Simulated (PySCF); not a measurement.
```yaml
atoms:
  - { symbol: C, position_ang: [-2.0682, -2.2211, -0.4507] }
  - { symbol: C, position_ang: [-1.3038, -1.1396, -0.3300] }
  - { symbol: C, position_ang: [-1.1148, 0.2072, 0.1697] }
  - { symbol: C, position_ang: [-0.0520, -0.5445, -0.0757] }
  - { symbol: O, position_ang: [1.2383, -0.8771, -0.0930] }
  - { symbol: C, position_ang: [2.0975, -0.0477, 0.4212] }
  - { symbol: O, position_ang: [1.8324, 0.6886, 1.3505] }
  - { symbol: H, position_ang: [-3.0561, -2.1334, -0.3201] }
  - { symbol: H, position_ang: [-1.5388, -3.1579, -0.4271] }
  - { symbol: H, position_ang: [-1.3314, 1.1082, 0.7018] }
  - { symbol: H, position_ang: [3.1145, -0.4357, 0.1052] }
```

Geometry: GFN2-xTB, MD frame at 250 fs, 600 K.

Theory: PBE0/pcSseg-1, SCF density, gas phase, non-relativistic in PySCF 2.14.0.

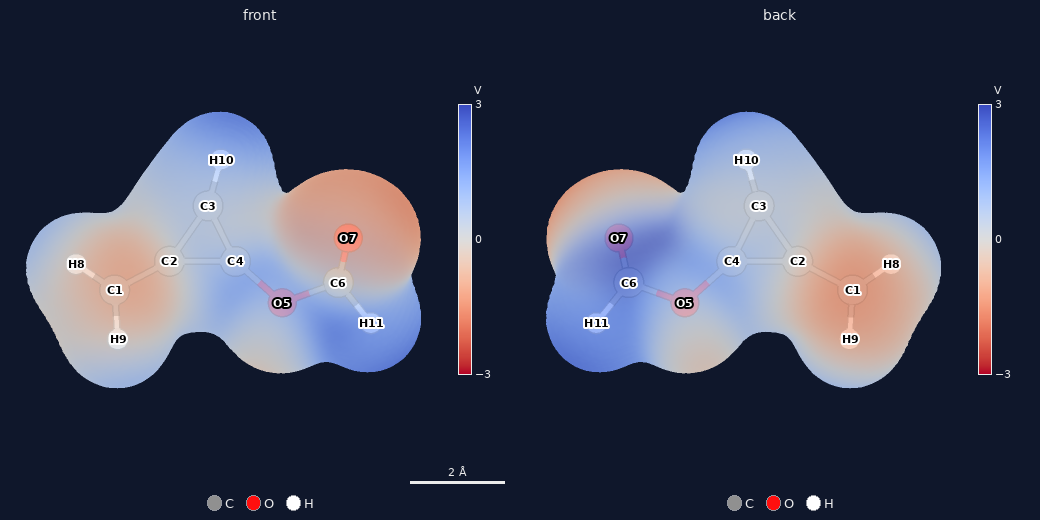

C5H4O2 (SMILES C=C1C=C1OC=O). The molecular electrostatic potential painted on the density surface at 0.004 e/bohr³, seen from the front and from behind; red is negative and blue positive.

### Which sites attract a positive test charge, and which a negative one?

A positive charge is drawn to the negative regions and a negative charge to the positive ones. The most negative region (about −1.4 V) lies over O7, the most positive (about +2.3 V) over the π face of C6. O7 is a likely acceptor of a hydrogen bond.

### How polar is the molecule by this calculation?

Its dipole moment is 1.45 D.

Run time: the PBE0/pcSseg-1 NMR shielding run behind this (11 atoms in its input) took 16 s of wall time on one thread of Intel Xeon Platinum 8375C, with a peak memory of 0.66 GiB. The host was shared, so the time is rough.
